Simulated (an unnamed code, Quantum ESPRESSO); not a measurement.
# Band offsets of the GaAs/ZnSe(110) superlattice, 5 + 5 layers, a = 5.63 Å, part 5 of 7

How do the band edges meet in the GaAs/ZnSe(110) superlattice, 5 + 5 layers, a = 5.63 Å?

Quantum ESPRESSO 7.5; plane-wave DFT, LDA, GBRV ultrasoft pseudopotentials; cross-check by the unnamed code with PAW datasets.

So far. Step 3 (SCF with pw.x of bulk GaAs): The run needed 9 iterations to bring the estimated error under 1e-07 Ry.

## 11. SCF with pw.x of the superlattice

The superlattice gives the step of the mean potential between the two crystals; (110) layers are neutral, so no field builds up.

System of this step: GaAs/ZnSe(110) superlattice, 5 + 5 layers, a = 5.63 Å. The cell holds 20 atoms: 5 Ga, 5 As, 5 Zn and 5 Se. Cell: a = 5.630 Å, b = 3.981 Å, c = 19.905 Å, α = 90.0°, β = 90.0°, γ = 90.0°. Regions: GaAs, 10 atoms (5 Ga and 5 As); ZnSe, 10 atoms (5 Zn and 5 Se). The structure's axis is c.

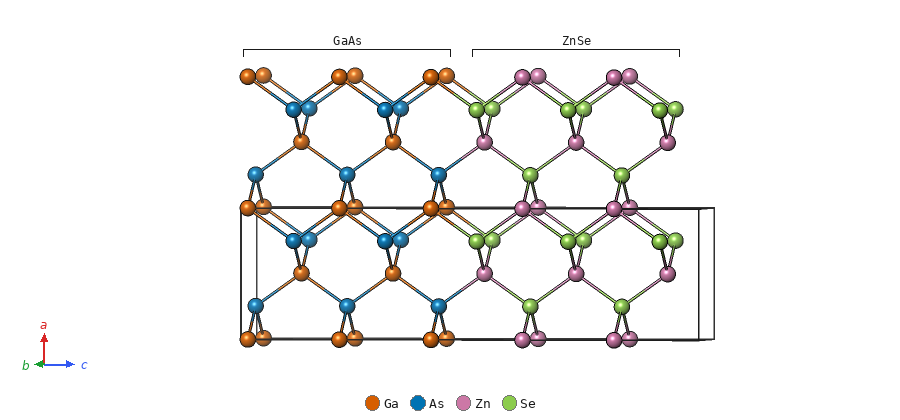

The cell of this step (gallium orange, arsenic blue, zinc pink, selenium green). 2×1×1 cells are drawn. Some periodic images of atoms are drawn too.

ab.in

```
&control
  prefix = 'ab'
  outdir = './out'
  pseudo_dir = './pseudo'
  calculation = 'scf'
  tprnfor = .true.
/
&system
  ibrav = 0
  nat = 20
  ntyp = 4
  ecutwfc = 40
  ecutrho = 200
  occupations = 'smearing'
  smearing = 'fd'
  degauss = 0.002
/
&electrons
  conv_thr = 1e-07
  mixing_beta = 0.5
  electron_maxstep = 120
/
ATOMIC_SPECIES
  Ga  69.7230  ga_lda_v1.4.uspp.F.UPF
  As  74.9216  as_lda_v1.uspp.F.UPF
  Zn  65.3800  zn_lda_v1.uspp.F.UPF
  Se  78.9710  se_lda_v1.uspp.F.UPF
CELL_PARAMETERS angstrom
  5.63000000000000 0.00000000000000 0.00000000000000
  0.00000000000000 3.98101117810000 0.00000000000000
  0.00000000000000 0.00000000000000 19.90505589040000
ATOMIC_POSITIONS crystal
  Ga  0.000000000000 0.000000000000 0.000000000000
  As  0.250000000000 0.500000000000 0.000000000000
  Ga  0.500000000000 0.500000000000 0.100000000000
  As  0.750000000000 0.000000000000 0.100000000000
  Ga  0.000000000000 0.000000000000 0.200000000000
  As  0.250000000000 0.500000000000 0.200000000000
  Ga  0.500000000000 0.500000000000 0.300000000000
  As  0.750000000000 0.000000000000 0.300000000000
  Ga  0.000000000000 0.000000000000 0.400000000000
  As  0.250000000000 0.500000000000 0.400000000000
  Zn  0.500000000000 0.500000000000 0.500000000000
  Se  0.750000000000 0.000000000000 0.500000000000
  Zn  0.000000000000 0.000000000000 0.600000000000
  Se  0.250000000000 0.500000000000 0.600000000000
  Zn  0.500000000000 0.500000000000 0.700000000000
  Se  0.750000000000 0.000000000000 0.700000000000
  Zn  0.000000000000 0.000000000000 0.800000000000
  Se  0.250000000000 0.500000000000 0.800000000000
  Zn  0.500000000000 0.500000000000 0.900000000000
  Se  0.750000000000 0.000000000000 0.900000000000
K_POINTS automatic
  6 8 1 0 0 0
```

Launch:

```bash
$ OMP_NUM_THREADS=1 mpirun -n 4 pw.x -nk 2 -in ab.in > ab.out
```

The program printed:

```text
[banner, memory and clock lines left out]
Program PWSCF v.7.5 starts

          URL

     Message from routine setup:
     using ibrav=0 with symmetry is DISCOURAGED, use correct ibrav instead

     bravais-lattice index     =            0
     lattice parameter (alat)  =      10.6392  a.u.
     unit-cell volume          =    3010.6606 (a.u.)^3
     number of atoms/cell      =           20
     number of atomic types    =            4
     number of electrons       =       250.00
     number of Kohn-Sham states=          150
     kinetic-energy cutoff     =      40.0000  Ry
     charge density cutoff     =     200.0000  Ry
     scf convergence threshold =      1.0E-07
     mixing beta               =       0.5000
     number of iterations used =            8  plain     mixing
     Exchange-correlation= SLA  PZ   NOGX NOGC
                           (   1   1   0   0   0   0   0)

     celldm(1)=  10.639158  celldm(2)=   0.000000  celldm(3)=   0.000000
     celldm(4)=   0.000000  celldm(5)=   0.000000  celldm(6)=   0.000000

     crystal axes: (cart. coord. in units of alat)
               a(1) = (   1.000000   0.000000   0.000000 )
               a(2) = (   0.000000   0.707107   0.000000 )
               a(3) = (   0.000000   0.000000   3.535534 )

     reciprocal axes: (cart. coord. in units 2 pi/alat)
               b(1) = (  1.000000  0.000000  0.000000 )
               b(2) = (  0.000000  1.414214  0.000000 )
               b(3) = (  0.000000  0.000000  0.282843 )

     PseudoPot. # 1 for Ga read from file:
     ./pseudo/ga_lda_v1.4.uspp.F.UPF
     Pseudo is Ultrasoft + core correction, Zval = 19.0
     Generated by new atomic code, or converted to UPF format
     Using radial grid of  871 points,  6 beta functions with:
                l(1) =   0
                l(2) =   0
                l(3) =   1
                l(4) =   1
                l(5) =   2
                l(6) =   2
     Q(r) pseudized with  8 coefficients,  rinner =    1.250   1.250   1.250
                                                       1.250   1.250

     PseudoPot. # 2 for As read from file:
     ./pseudo/as_lda_v1.uspp.F.UPF
     Pseudo is Ultrasoft + core correction, Zval =  5.0
     Generated by new atomic code, or converted to UPF format
     Using radial grid of  875 points,  6 beta functions with:
                l(1) =   0
                l(2) =   0
                l(3) =   1
                l(4) =   1
                l(5) =   2
                l(6) =   2
     Q(r) pseudized with  8 coefficients,  rinner =    1.300   1.300   1.300
                                                       1.300   1.300

     PseudoPot. # 3 for Zn read from file:
     ./pseudo/zn_lda_v1.uspp.F.UPF
     Pseudo is Ultrasoft, Zval = 20.0
     Generated by new atomic code, or converted to UPF format
     Using radial grid of  943 points,  6 beta functions with:
                l(1) =   0
                l(2) =   0
                l(3) =   1
                l(4) =   1
                l(5) =   2
                l(6) =   2
     Q(r) pseudized with  8 coefficients,  rinner =    1.100   1.100   1.100
                                                       1.100   1.100

     PseudoPot. # 4 for Se read from file:
     ./pseudo/se_lda_v1.uspp.F.UPF
     Pseudo is Ultrasoft + core correction, Zval =  6.0
     Generated by new atomic code, or converted to UPF format
     Using radial grid of  877 points,  6 beta functions with:
                l(1) =   0
                l(2) =   0
                l(3) =   1
                l(4) =   1
                l(5) =   2
                l(6) =   2
     Q(r) pseudized with  8 coefficients,  rinner =    1.300   1.300   1.300
                                                       1.300   1.300

     atomic species   valence    mass     pseudopotential
     Ga               19.00    69.72300     Ga( 1.00)
     As                5.00    74.92160     As( 1.00)
     Zn               20.00    65.38000     Zn( 1.00)
     Se                6.00    78.97100     Se( 1.00)

      2 Sym. Ops. (no inversion) found

   Cartesian axes

     site n.     atom                  positions (alat units)
         1        Ga     tau(   1) = (   0.0000000   0.0000000   0.0000000  )
         2        As     tau(   2) = (   0.2500000   0.3535534   0.0000000  )
         3        Ga     tau(   3) = (   0.5000000   0.3535534   0.3535534  )
         4        As     tau(   4) = (   0.7500000   0.0000000   0.3535534  )
         5        Ga     tau(   5) = (   0.0000000   0.0000000   0.7071068  )
         6        As     tau(   6) = (   0.2500000   0.3535534   0.7071068  )
         7        Ga     tau(   7) = (   0.5000000   0.3535534   1.0606602  )
         8        As     tau(   8) = (   0.7500000   0.0000000   1.0606602  )
         9        Ga     tau(   9) = (   0.0000000   0.0000000   1.4142136  )
        10        As     tau(  10) = (   0.2500000   0.3535534   1.4142136  )
        11        Zn     tau(  11) = (   0.5000000   0.3535534   1.7677670  )
        12        Se     tau(  12) = (   0.7500000   0.0000000   1.7677670  )
        13        Zn     tau(  13) = (   0.0000000   0.0000000   2.1213203  )
        14        Se     tau(  14) = (   0.2500000   0.3535534   2.1213203  )
        15        Zn     tau(  15) = (   0.5000000   0.3535534   2.4748737  )
        16        Se     tau(  16) = (   0.7500000   0.0000000   2.4748737  )
        17        Zn     tau(  17) = (   0.0000000   0.0000000   2.8284271  )
        18        Se     tau(  18) = (   0.2500000   0.3535534   2.8284271  )
        19        Zn     tau(  19) = (   0.5000000   0.3535534   3.1819805  )
        20        Se     tau(  20) = (   0.7500000   0.0000000   3.1819805  )

     number of k points=    20  Fermi-Dirac smearing, width (Ry)=  0.0020
                       cart. coord. in units 2pi/alat
        k(    1) = (   0.0000000   0.0000000   0.0000000), wk =   0.0416667
        k(    2) = (   0.0000000   0.1767767   0.0000000), wk =   0.0833333
        k(    3) = (   0.0000000   0.3535534   0.0000000), wk =   0.0833333
        k(    4) = (   0.0000000   0.5303301   0.0000000), wk =   0.0833333
        k(    5) = (   0.0000000  -0.7071068   0.0000000), wk =   0.0416667
        k(    6) = (   0.1666667   0.0000000   0.0000000), wk =   0.0833333
        k(    7) = (   0.1666667   0.1767767   0.0000000), wk =   0.1666667
        k(    8) = (   0.1666667   0.3535534   0.0000000), wk =   0.1666667
        k(    9) = (   0.1666667   0.5303301   0.0000000), wk =   0.1666667
        k(   10) = (   0.1666667  -0.7071068   0.0000000), wk =   0.0833333
[...]
-86.7884 -86.7883 -86.7868 -86.7867 -72.8850 -72.8849 -72.8811 -72.8810
   -72.8804 -72.8803 -72.8351 -72.8323 -72.8319 -72.7739 -72.7736 -72.7689
   -72.7686 -72.7532 -72.7529  -7.9529  -7.9529  -7.8705  -7.8688  -7.8143
    -7.8138  -7.7893  -7.7654  -7.7642  -7.7595  -7.7535  -7.7528  -7.7350
    -7.7082  -7.6889  -7.6859  -7.6678  -7.6657  -7.6600  -7.6573  -7.6396
    -7.6057  -7.6001  -7.5991  -7.5963  -6.6413  -6.5675  -6.5243  -6.4134
    -6.3660  -4.5113  -4.5064  -4.1627  -4.0882  -3.8836  -0.4054  -0.3855
    -0.3654  -0.3572  -0.3516  -0.3414  -0.3330  -0.3154  -0.2818  -0.2587
    -0.2533  -0.2446  -0.1657  -0.1500  -0.0936  -0.0838  -0.0582  -0.0527
    -0.0428  -0.0378  -0.0116   0.0077   0.0212   0.0331   0.0376   0.7330
     0.8284   0.9593   1.1971   2.0506   2.1387   2.2318   2.3541   2.7826
     2.8524   4.2001   4.2413   4.4195   4.4710   4.5396   4.6077   4.7628
     4.7877   4.9976   5.0045   5.1206   5.2715   5.3226   5.4173   5.5686
     5.7246   5.8753   5.9636   6.0235   6.0339   9.0726   9.1019   9.3178
     9.3481   9.5877   9.8428   9.9854  10.1782  10.2568  10.3209  10.5220
    10.6495  11.1512  11.4193  11.4433  11.4959  11.6564  11.7470  12.0131
    12.0166  12.3490  12.3856  12.5246  12.5721  12.6417

          k =-0.5000 0.3536 0.0000 ( 12884 PWs)   bands (ev):

  -118.2506-118.2505-118.2014-118.1365-118.1362 -86.9653 -86.9653 -86.9390
   -86.9389 -86.9327 -86.9326 -86.8465 -86.8449 -86.8420 -86.7885 -86.7885
   -86.7884 -86.7883 -86.7868 -86.7867 -72.8850 -72.8849 -72.8811 -72.8810
   -72.8804 -72.8803 -72.8351 -72.8323 -72.8319 -72.7739 -72.7737 -72.7689
   -72.7686 -72.7532 -72.7529  -7.9427  -7.9425  -7.8699  -7.8685  -7.8313
    -7.8312  -7.7962  -7.7653  -7.7610  -7.7582  -7.7578  -7.7517  -7.7338
    -7.6982  -7.6838  -7.6787  -7.6689  -7.6654  -7.6643  -7.6556  -7.6401
    -7.6051  -7.6018  -7.5996  -7.5976  -6.5341  -6.4637  -6.4157  -6.3124
    -6.2632  -4.2483  -4.2381  -3.8980  -3.8324  -3.6240  -0.3648  -0.3583
    -0.3423  -0.3421  -0.3274  -0.3153  -0.3068  -0.2814  -0.2590  -0.2223
    -0.2063  -0.1912  -0.1391  -0.1331  -0.0968  -0.0710  -0.0709  -0.0462
    -0.0391  -0.0119   0.0002   0.0085   0.0110   0.0431   0.0704   0.7741
     0.9030   1.0331   1.3322   1.5963   1.7263   1.8147   2.0149   2.0566
     2.0875   3.5395   3.5617   3.6235   3.6994   3.7511   3.8166   3.9808
     4.0514   4.8831   4.9497   5.0429   5.0576   5.1024   5.1954   5.4008
     5.6635   5.7004   5.8150   5.9975   6.0454   9.1764   9.5516   9.7008
     9.9163   9.9448  10.0146  10.2197  10.3008  10.3067  10.3644  11.4357
    11.5188  11.6762  11.6776  11.8655  11.9385  12.0978  12.2271  12.3481
    12.4635  12.6116  12.6893  12.8126  12.8521  12.9651

          k =-0.5000 0.5303 0.0000 ( 12806 PWs)   bands (ev):

  -118.2506-118.2505-118.2014-118.1365-118.1362 -86.9653 -86.9652 -86.9389
   -86.9388 -86.9326 -86.9325 -86.8464 -86.8449 -86.8418 -86.7884 -86.7884
   -86.7883 -86.7883 -86.7867 -86.7866 -72.8850 -72.8849 -72.8811 -72.8810
   -72.8805 -72.8804 -72.8352 -72.8323 -72.8319 -72.7740 -72.7737 -72.7689
   -72.7686 -72.7532 -72.7529  -7.9324  -7.9320  -7.8720  -7.8716  -7.8457
    -7.8441  -7.8069  -7.7661  -7.7616  -7.7615  -7.7590  -7.7464  -7.7301
    -7.6906  -7.6816  -7.6739  -7.6736  -7.6664  -7.6592  -7.6523  -7.6370
    -7.6099  -7.6026  -7.5972  -7.5954  -6.4197  -6.3531  -6.3005  -6.2056
    -6.1545  -3.9280  -3.9101  -3.5736  -3.5202  -3.3055  -0.3611  -0.3476
    -0.3284  -0.3219  -0.3103  -0.3063  -0.2978  -0.2625  -0.1455  -0.1363
    -0.1301  -0.1273  -0.0963  -0.0892  -0.0801  -0.0769  -0.0451  -0.0210
    -0.0156   0.0045   0.0057   0.0401   0.0417   0.0862   0.1426   0.6113
     0.6941   0.7860   0.7914   0.8174   1.3290   1.3704   1.4175   1.4866
     1.5467   3.0516   3.0944   3.2562   3.3062   3.6597   3.8837   4.0673
     4.1657   4.3702   4.4030   4.5161   4.6614   5.2002   5.2147   5.2558
     5.4050   5.6662   5.7325   5.7905   6.0461   8.4721   8.8544   9.5678
     9.8173   9.9282   9.9642  10.6182  10.7266  10.7979  10.8065  11.7023
    11.7152  11.7738  11.8179  11.9002  11.9613  12.1187  12.1412  12.1482
    12.3012  12.4356  12.4977  12.6143  12.6470  12.7980

          k =-0.5000-0.7071 0.0000 ( 12720 PWs)   bands (ev):

  -118.2506-118.2505-118.2014-118.1365-118.1362 -86.9652 -86.9652 -86.9388
   -86.9387 -86.9324 -86.9323 -86.8463 -86.8449 -86.8417 -86.7884 -86.7883
   -86.7882 -86.7881 -86.7866 -86.7865 -72.8850 -72.8849 -72.8811 -72.8810
   -72.8805 -72.8804 -72.8352 -72.8323 -72.8319 -72.7740 -72.7737 -72.7689
   -72.7686 -72.7532 -72.7529  -7.9279  -7.9274  -7.8746  -7.8744  -7.8504
    -7.8481  -7.8118  -7.7665  -7.7633  -7.7630  -7.7588  -7.7440  -7.7283
    -7.6880  -7.6802  -7.6774  -7.6726  -7.6651  -7.6570  -7.6503  -7.6351
    -7.6119  -7.6039  -7.5950  -7.5942  -6.3700  -6.3051  -6.2505  -6.1594
    -6.1075  -3.7690  -3.7468  -3.4115  -3.3652  -3.1464  -0.3635  -0.3403
    -0.3260  -0.3222  -0.3014  -0.3002  -0.2999  -0.2495  -0.1464  -0.1009
    -0.0978  -0.0945  -0.0806  -0.0617  -0.0577  -0.0560  -0.0312  -0.0270
     0.0189   0.0269   0.0673   0.0884   0.1346   0.1397   0.2066   0.3917
     0.4309   0.4654   0.4744   0.5654   0.9528   1.0247   1.2113   1.2824
     1.4620   3.0509   3.1917   3.2944   3.4481   3.6543   4.0235   4.0305
     4.0661   4.0848   4.1577   4.3038   4.6377   5.0152   5.0599   5.1200
     5.3683   5.5039   5.7405   5.9198   6.0874   8.0719   8.5064   9.5782
     9.7686   9.9993  10.0150  11.0813  11.1697  11.2456  11.3230  11.3237
    11.3280  11.4664  11.5162  11.7076  11.7821  11.8340  11.9647  12.0796
    12.1505  12.1800  12.3507  12.7185  12.8613  12.9063

     the Fermi energy is     7.2578 ev

!    total energy              =   -4796.72441854 Ry
     estimated scf accuracy    <       0.00000002 Ry
     smearing contrib. (-TS)   =      -0.00000159 Ry
     internal energy E=F+TS    =   -4796.72441695 Ry

     The total energy is F=E-TS. E is the sum of the following terms:
     one-electron contribution =   -4393.50963991 Ry
     hartree contribution      =    2265.93400615 Ry
     xc contribution           =    -748.78742875 Ry
     ewald contribution        =   -1920.36135445 Ry

     convergence has been achieved in  35 iterations

     Forces acting on atoms (cartesian axes, Ry/au):

     atom    1 type  1   force =     0.01343532    0.00000000    0.01442800
     atom    2 type  2   force =     0.00077763    0.00000000   -0.01562878
     atom    3 type  1   force =    -0.00529153    0.00000000    0.00102533
     atom    4 type  2   force =    -0.00626110    0.00000000   -0.00405245
     atom    5 type  1   force =     0.00518535    0.00000000   -0.00003866
     atom    6 type  2   force =     0.00084282    0.00000000    0.00001513
     atom    7 type  1   force =    -0.00533491    0.00000000   -0.00115732
     atom    8 type  2   force =    -0.00626353    0.00000000    0.00408034
     atom    9 type  1   force =     0.01337469    0.00000000   -0.01455083
     atom   10 type  2   force =     0.00077865    0.00000000    0.01565473
     atom   11 type  3   force =    -0.01191921    0.00000000   -0.01126708
     atom   12 type  4   force =     0.00151463    0.00000000    0.01137660
     atom   13 type  3   force =     0.00368972    0.00000000    0.00094768
     atom   14 type  4   force =     0.00269983    0.00000000    0.00356736
     atom   15 type  3   force =    -0.00289023    0.00000000    0.00003043
     atom   16 type  4   force =    -0.00032897    0.00000000    0.00001283
     atom   17 type  3   force =     0.00369749    0.00000000   -0.00090669
     atom   18 type  4   force =     0.00270002    0.00000000   -0.00354160
     atom   19 type  3   force =    -0.01192292    0.00000000    0.01135689
     atom   20 type  4   force =     0.00151624    0.00000000   -0.01135189

     Total force =     0.048458     Total SCF correction =     0.000614

     XML data file, charge density, pseudopotentials, collected wavefunctions

```

Numbers from this step:

```
free energy  : -65262.7604 eV
Fermi energy : 7.258 eV
```

The run needed 35 iterations to bring the estimated error under 1e-07 Ry; the largest force on any atom, held or free, is 0.51 eV/Å.

## 12. Electrostatic potential of the superlattice

ab.pot.in

```
&inputpp
  prefix = 'ab'
  outdir = './out'
  filplot = 'ab.pot.dat'
  plot_num = 11
/
```

Launch:

```bash
$ OMP_NUM_THREADS=1 mpirun -n 4 pp.x -in ab.pot.in > ab.pot.out
```

The program printed:

```text
[banner, memory and clock lines left out]
Program POST-PROC v.7.5 starts

          URL

     ./out/ab.save/

     IMPORTANT: XC functional enforced from input :
     Exchange-correlation= PZ
                           (   1   1   0   0   0   0   0)
     Any further DFT definition will be discarded
     Please, verify this is what you really want

     Calling punch_plot, plot_num =  11
     Writing data to file  ab.pot.dat
     Message from routine chdens:
     namelist plot not found or invalid, exiting
```

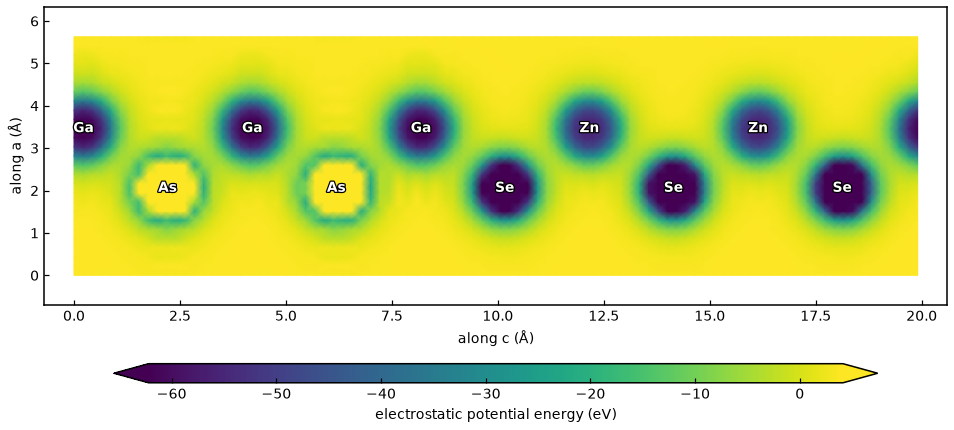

Electrostatic potential energy in the ca plane at fractional y = 0.000, with atoms of Ga and As and Se and Zn within 0.2 Å of it. With pseudopotentials it is smooth inside the atoms' cores, unlike the true potential. The map starts off the cell's origin, so that atoms lie inside it.

## 13. Planar and running averages of the superlattice

ab.avg.in

```
1
ab.pot.dat
1.0
200
3
7.5230208256
```

Launch:

```bash
$ OMP_NUM_THREADS=1 average.x < ab.avg.in > ab.avg.out
```

The program printed:

```text
[banner, memory and clock lines left out]
Program AVERAGE v.7.5 starts

          URL

     Reading header from file  ab.pot.dat
     Reading data from file  ab.pot.dat
     Output written to file avg.dat

[...]
```

Read from the output:

- average.x's running mean in the GaAs layers, on the run's own zero: 9.653 eV
- slope of the running mean in the GaAs layers: 3.28e-4 eV/Å
- mean potential by an exact Fourier window in the GaAs layers, on the run's own zero: 9.653 eV
- average.x's running mean in the ZnSe layers, on the run's own zero: 2.816 eV
- slope of the running mean in the ZnSe layers: -3.93e-4 eV/Å
- mean potential by an exact Fourier window in the ZnSe layers, on the run's own zero: 2.816 eV

Electrostatic potential energy of an electron; zero at the Fermi level; window 3.9810 Å. Table of potential energy, running mean by z:

| z (Å) | potential energy, running mean (eV) |
| --- | --- |
| 0 | 0.700 |
| 2 | 2.40 |
| 4 | 2.39 |
| 6 | 2.40 |
| 8 | 0.522 |
| 10 | -2.96 |
| 12 | -4.45 |
| 14 | -4.43 |
| 16 | -4.45 |
| 18 | -2.34 |

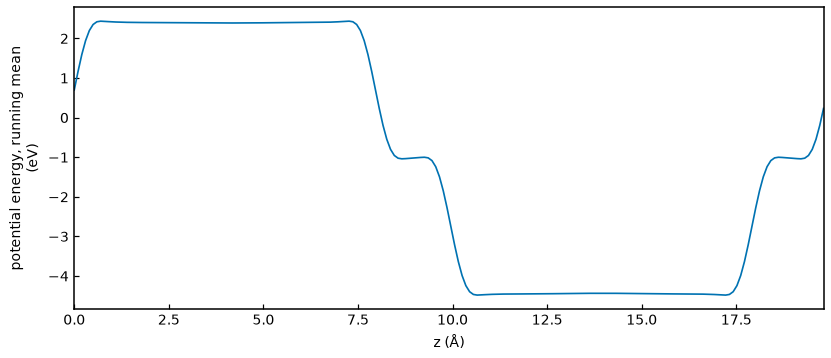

Potential energy, running mean, plotted against z.

[end of part 5 of 7]

[Logs are printed without paths, hosts, clocks, repeated set-up lines and the standing remarks that a program may print on its own settings, such as how far it seeks lower states.]

[Hosts, paths, dates, database ids (printed as entryN), source tags and the programs' standing remarks are cut or masked in the printed files.]

[Maps of the electrostatic potential energy from the unnamed code leave out the sawtooth potential of an applied field or a dipole correction, so their vacuum need not be flat; planar profiles and work functions include it.]
